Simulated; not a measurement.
AlGeH6OF: geometry relaxation (part 1 of 2)

The run: geometry relaxation of AlGeH6OF. Method and program: RKS PBE-D4/def2-SVP.

The input holds or restrains some coordinates. It belongs to a series of runs on one base structure; here: pulled along the bonds that form and break, towards end A. Figures and captions count atoms from 1; the log counts them from 0 in places.

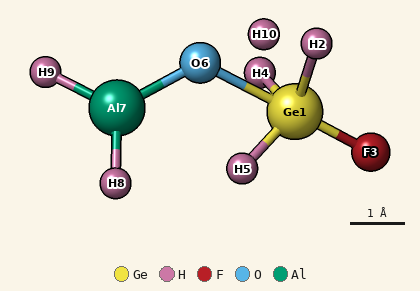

Figure 1. The starting structure (ball-and-stick view, seen at a tilt; atoms are numbered from 1 in the order of the input). Sticks mark near contacts.

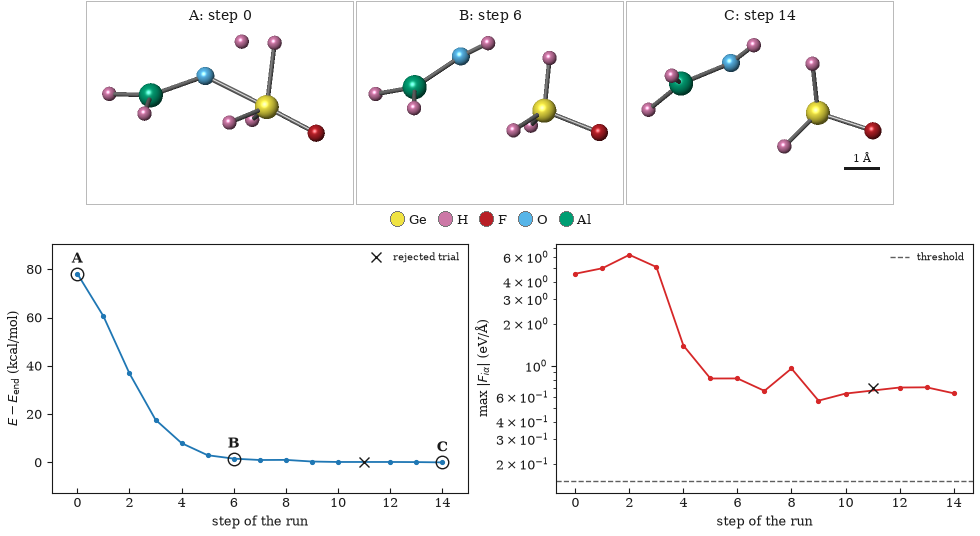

Figure 2. Frames of the restrained relaxation (ball-and-stick view, seen at a tilt) above the curves, on which the letters mark them (the first geometry is step 0 here and step 1 in the log).

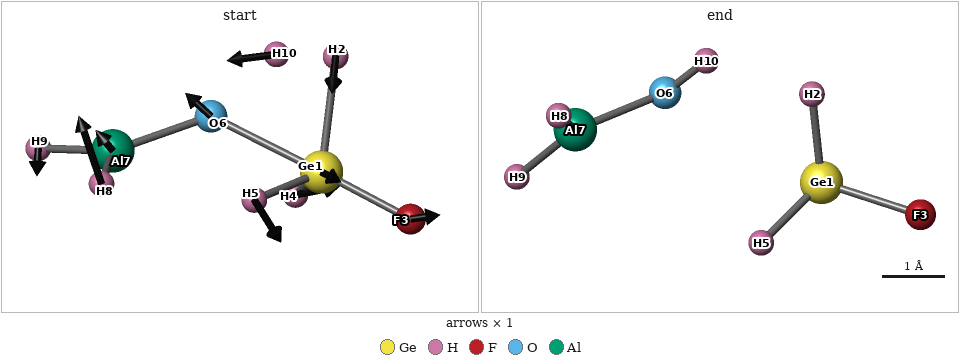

Figure 3. Before (left) and after (right) the restrained relaxation, at one scale (ball-and-stick view, seen at a tilt). The black arrows give the displacements, at true length. The largest move after the best rigid fit is that of H8, 1.19 Å. By element the largest moves are H 1.19 Å, O 0.57 Å, F 0.50 Å, Al 0.46 Å, Ge 0.38 Å. Among the contacts that change: Ge1–O6 2.070 → 2.968 Å, O6–H10 1.504 → 0.989 Å, Ge1–H2 1.900 → 1.552 Å, Ge1–F3 1.680 → 1.767 Å. New bonds form: O6–H10 (1.50 → 0.99 Å). Bonds break: Ge1–O6 (2.07 → 2.97 Å). Among the angles that change: H8–Al7–H9 120.0° → 126.1°, O6–Al7–H9 120.0° → 114.1°, H4–Ge1–H5 109.5° → 113.9°. Over 14 geometry steps the energy falls by 78.2 kcal/mol. The largest force component goes from 4.6 to 0.64 eV/Å. The line search rejected the trial step at point 11 (counted from 0) and went back. (Atoms are counted from 1 in the order of the input.)

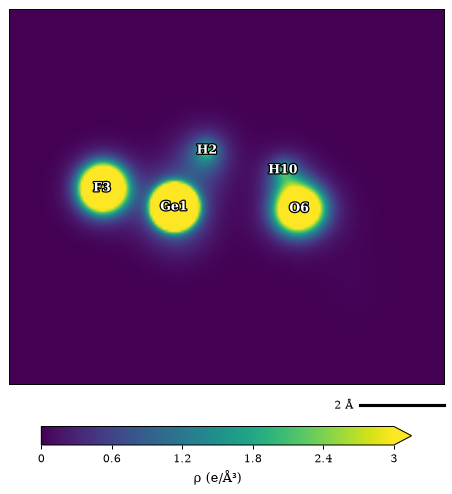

Figure 4. Total electron density on the plane of atoms H2, Ge1 and F3. The section cuts through Ge, H, F and O sites. Ge1···O6 (2.97 Å): ρ is about 0.09 e/Å³ halfway. Ge–F (1.77 Å): ρ is about 0.86 e/Å³ halfway. Ge–H (1.55 Å): ρ at the midpoint is about 1 e/Å³, with its minimum of 0.88 e/Å³ about 0.9 Å from Ge.

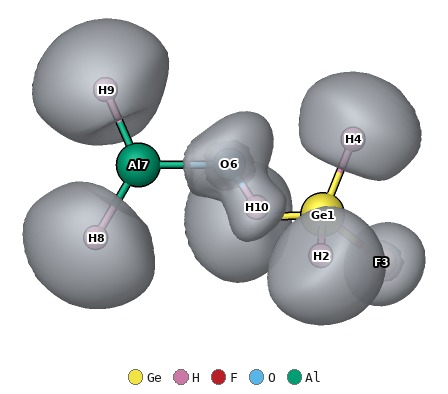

Figure 5. Isosurface of the electron localisation function at 0.75 (grey), seen at an oblique angle. Core shells and regions of very low density are left out. Values along some short contacts: Ge1···O6 (2.97 Å): the ELF is only about 0.05 between them. Al–O (1.74 Å): the ELF peaks at about 0.85 in the valence shell of O, 0.6 Å from its nucleus, and is about 0.45 at the midpoint.

The input and output of the run follow.

Input:
```yaml
crystal:
  periodic: [false, false, false]
  atoms:
    - { symbol: Ge, position_ang: [0.0, 0.0, 0.0] }
    - { symbol: H, position_ang: [0.0, 0.0, 1.9] }
    - { symbol: F, position_ang: [1.5842, 0.0, -0.5594] }
    - { symbol: H, position_ang: [-0.73, 1.2648, -0.5162] }
    - { symbol: H, position_ang: [-0.73, -1.2648, -0.5162] }
    - { symbol: O, position_ang: [-1.9644, 0.0, 0.6527] }
    - { symbol: Al, position_ang: [-3.2781, -0.9643, -0.0632] }
    - { symbol: H, position_ang: [-3.009, -2.4314, -0.5204] }
    - { symbol: H, position_ang: [-4.6987, -0.3425, -0.2335] }
    - { symbol: H, position_ang: [-0.9937, 0.0, 1.8011] }
basis:
  gaussian: { orbitals: def2-SVP }
hamiltonian:
  xc: pbe
  dispersion: d4
relax:
  f_tol: 0.15
  max_steps: 25
  restrain:
    - { distance: [0, 5], at: 2.97, k: 30.0 }
    - { distance: [9, 1], at: 1.86, k: 30.0 }
    - { distance: [0, 1], at: 1.55, k: 30.0 }
    - { distance: [9, 5], at: 1.01, k: 30.0 }
output:
  orbitals: {}
```

Launch command:
```bash
dft run input.yaml --threads 4 --pin off --max-ram 5120MiB --backend cpu --events-out ev --progress --plain --runs-dir out
```

The program's output:
```
The last accepted step is kept in [file] (removed where the run ends without a failure and the disk answers)
Engine: dft, aarch64-unknown-linux-gnu
Functional definition: PBE
  parameter kappa = 0.804
  parameter beta = 0.06672455060314922
  exchange = pbe_x(kappa = kappa, mu = beta*pi^2/3)
  correlation = pbe_c(beta = beta)
1183 factors; their error is unknown
mean field evaluation 1: about -67933.8798 eV, gradient 7.5e1 eV
mean field evaluation 2: about -67792.2392 eV, gradient 2.0e2 eV
mean field evaluation 4: about -67943.3658 eV, gradient 2.3e1 eV
mean field evaluation 8: about -67944.3179 eV, gradient 2.5e-1 eV
mean field evaluation 16: about -67944.2490 eV, gradient 1.5e-4 eV
mean field -67944.24901827 eV, -2496.9050971552 hartree, gradient 5.0e-5 eV, S^2 0.000000; 0 other end points of the search recorded, 0 dependent functions left out
the calculation of the forces begins
reference -67944.24906138 eV, -2496.9050987397 hartree; 34, 34 occupied and 74, 74 virtual orbitals, 1183 factors
relax step   1: F+E_penalty+E_count = -67944.44936215 eV  Δ(F+E_penalty+E_count) = +0.000e0 eV  max|allowed force component| = 4.564e0 eV/Å  E_restraint = 28.77343905 eV  max|allowed force component, restraints' pulls added| = 3.577e1 eV/Å  Δτ_max = 0.0000 Å  (27 SCF iters, accepted)
  distance Ge 0 - O 5 = 2.0700 Å
  distance H 9 - H 1 = 0.9986 Å
  distance Ge 0 - H 1 = 1.9000 Å
  distance H 9 - O 5 = 1.5037 Å
these checks for a lower state are left out or cut short: starts, cluster_reference, orbital_swaps, neighbouring_geometries, increment
1183 factors; their error is unknown
mean field -67945.02191165 eV, -2496.9335004633 hartree, gradient 1.5e-5 eV, S^2 0.000000; 0 other end points of the search recorded, 0 dependent functions left out
[... from here on the field's lines of each further geometry are left out, up to the last ...]
relax step   2: F+E_penalty+E_count = -67945.21203467 eV  Δ(F+E_penalty+E_count) = -7.627e-1 eV  max|allowed force component| = 4.994e0 eV/Å  E_restraint = 13.89377723 eV  max|allowed force component, restraints' pulls added| = 2.528e1 eV/Å  Δτ_max = 0.1950 Å  (35 SCF iters, accepted)
relax step   3: F+E_penalty+E_count = -67946.24096540 eV  Δ(F+E_penalty+E_count) = -1.029e0 eV  max|allowed force component| = 6.231e0 eV/Å  E_restraint = 4.86525291 eV  max|allowed force component, restraints' pulls added| = 1.370e1 eV/Å  Δτ_max = 0.1949 Å  (35 SCF iters, accepted)
relax step   4: F+E_penalty+E_count = -67947.07269547 eV  Δ(F+E_penalty+E_count) = -8.317e-1 eV  max|allowed force component| = 5.099e0 eV/Å  E_restraint = 0.80569984 eV  max|allowed force component, restraints' pulls added| = 6.462e0 eV/Å  Δτ_max = 0.1961 Å  (35 SCF iters, accepted)
relax step   5: F+E_penalty+E_count = -67947.49297056 eV  Δ(F+E_penalty+E_count) = -4.203e-1 eV  max|allowed force component| = 1.401e0 eV/Å  E_restraint = 0.04564917 eV  max|allowed force component, restraints' pulls added| = 1.326e0 eV/Å  Δτ_max = 0.1947 Å  (35 SCF iters, accepted)
relax step   6: F+E_penalty+E_count = -67947.70981756 eV  Δ(F+E_penalty+E_count) = -2.168e-1 eV  max|allowed force component| = 8.139e-1 eV/Å  E_restraint = 0.01560398 eV  max|allowed force component, restraints' pulls added| = 6.466e-1 eV/Å  Δτ_max = 0.2000 Å  (29 SCF iters, accepted)
relax step   7: F+E_penalty+E_count = -67947.77099081 eV  Δ(F+E_penalty+E_count) = -6.117e-2 eV  max|allowed force component| = 8.146e-1 eV/Å  E_restraint = 0.00762287 eV  max|allowed force component, restraints' pulls added| = 1.759e-1 eV/Å  Δτ_max = 0.1996 Å  (29 SCF iters, accepted)
relax step   8: F+E_penalty+E_count = -67947.79540638 eV  Δ(F+E_penalty+E_count) = -2.442e-2 eV  max|allowed force component| = 6.641e-1 eV/Å  E_restraint = 0.00836679 eV  max|allowed force component, restraints' pulls added| = 1.109e-1 eV/Å  Δτ_max = 0.1993 Å  (28 SCF iters, accepted)
relax step   9: F+E_penalty+E_count = -67947.79333637 eV  Δ(F+E_penalty+E_count) = +2.070e-3 eV  max|allowed force component| = 9.595e-1 eV/Å  E_restraint = 0.00367048 eV  max|allowed force component, restraints' pulls added| = 7.050e-1 eV/Å  Δτ_max = 0.1950 Å  (28 SCF iters, accepted)
relax step  10: F+E_penalty+E_count = -67947.82273224 eV  Δ(F+E_penalty+E_count) = -2.940e-2 eV  max|allowed force component| = 5.651e-1 eV/Å  E_restraint = 0.00904753 eV  max|allowed force component, restraints' pulls added| = 1.503e-1 eV/Å  Δτ_max = 0.1986 Å  (28 SCF iters, accepted)
relax step  11: F+E_penalty+E_count = -67947.83087127 eV  Δ(F+E_penalty+E_count) = -8.139e-3 eV  max|allowed force component| = 6.350e-1 eV/Å  E_restraint = 0.00724368 eV  max|allowed force component, restraints' pulls added| = 6.549e-2 eV/Å  Δτ_max = 0.1571 Å  (27 SCF iters, accepted)
relax step  12: F+E_penalty+E_count = -67947.83163029 eV  Δ(F+E_penalty+E_count) = -7.590e-4 eV  max|allowed force component| = 7.009e-1 eV/Å  E_restraint = 0.01380762 eV  max|allowed force component, restraints' pulls added| = 3.974e-1 eV/Å  Δτ_max = 0.1952 Å  (28 SCF iters, rejected (line search))
relax step  13: F+E_penalty+E_count = -67947.83081292 eV  Δ(F+E_penalty+E_count) = +5.835e-5 eV  max|allowed force component| = 7.016e-1 eV/Å  E_restraint = 0.00596343 eV  max|allowed force component, restraints' pulls added| = 1.572e-1 eV/Å  Δτ_max = 0.0972 Å  (27 SCF iters, accepted)
relax step  14: F+E_penalty+E_count = -67947.83284242 eV  Δ(F+E_penalty+E_count) = -2.030e-3 eV  max|allowed force component| = 7.039e-1 eV/Å  E_restraint = 0.00609580 eV  max|allowed force component, restraints' pulls added| = 1.537e-1 eV/Å  Δτ_max = 0.0794 Å  (28 SCF iters, accepted)
the calculation of the forces begins
reference -67947.68019547 eV, -2497.0311905918 hartree; 34, 34 occupied and 74, 74 virtual orbitals, 1183 factors
relax step  15: F+E_penalty+E_count = -67947.83828705 eV  Δ(F+E_penalty+E_count) = -5.445e-3 eV  max|allowed force component| = 6.384e-1 eV/Å  E_restraint = 0.00703084 eV  max|allowed force component, restraints' pulls added| = 6.024e-2 eV/Å  Δτ_max = 0.1500 Å  (28 SCF iters, accepted)
  distance Ge 0 - O 5 = 2.9682 Å
  distance H 9 - H 1 = 1.8662 Å
  distance Ge 0 - H 1 = 1.5519 Å
  distance H 9 - O 5 = 0.9894 Å
1183 factors; their error is unknown
mean field evaluation 128: about -67947.7414 eV, gradient 1.5e0 eV
mean field -67947.68015019 eV, -2497.0311889279 hartree, gradient 1.3e-5 eV, S^2 0.000000; 1 other end points of the search recorded, 0 dependent functions left out
the calculation of the forces begins
reference -67947.68019547 eV, -2497.0311905918 hartree; 34, 34 occupied and 74, 74 virtual orbitals, 1183 factors
Total energy: -67947.83833232 eV, -2497.0370020138 hartree
Atom 0 at     0.311461     0.169280    -0.136281 Å, force    -0.038474     0.013703    -0.028419 eV/Å
Atom 1 at     0.106606    -0.359470     1.308295 Å, force     0.169779    -0.022605     0.027927 eV/Å
Atom 2 at     2.051697     0.082879    -0.427725 Å, force    -0.018701     0.003110     0.010769 eV/Å
Atom 3 at    -0.085145     1.650751    -0.306138 Å, force    -0.000772     0.002640     0.009658 eV/Å
Atom 4 at    -0.331198    -0.775652    -1.180998 Å, force    -0.007376    -0.008582    -0.015289 eV/Å
Atom 5 at    -2.435168    -0.016888     0.973583 Å, force     0.499162    -0.219737     0.401625 eV/Å
Atom 6 at    -3.577945    -1.105517     0.250740 Å, force     0.040829     0.025099     0.005218 eV/Å
Atom 7 at    -3.484261    -2.670861     0.552136 Å, force    -0.004762     0.000818     0.013497 eV/Å
Atom 8 at    -4.640470    -0.396050    -0.694135 Å, force    -0.001293    -0.000196     0.000104 eV/Å
Atom 9 at    -1.735277    -0.316673     1.605422 Å, force    -0.638390     0.205749    -0.425089 eV/Å
Dipole moment:    -0.384350    -0.142175     0.200110 e Å
```

Timing: the PBE-D4/def2-SVP relaxation behind this (10 atoms in its input) took 16 s on 4 threads of Arm Neoverse V2, with a peak memory of 0.16 GiB. The host was shared with other jobs. The program was a development build.
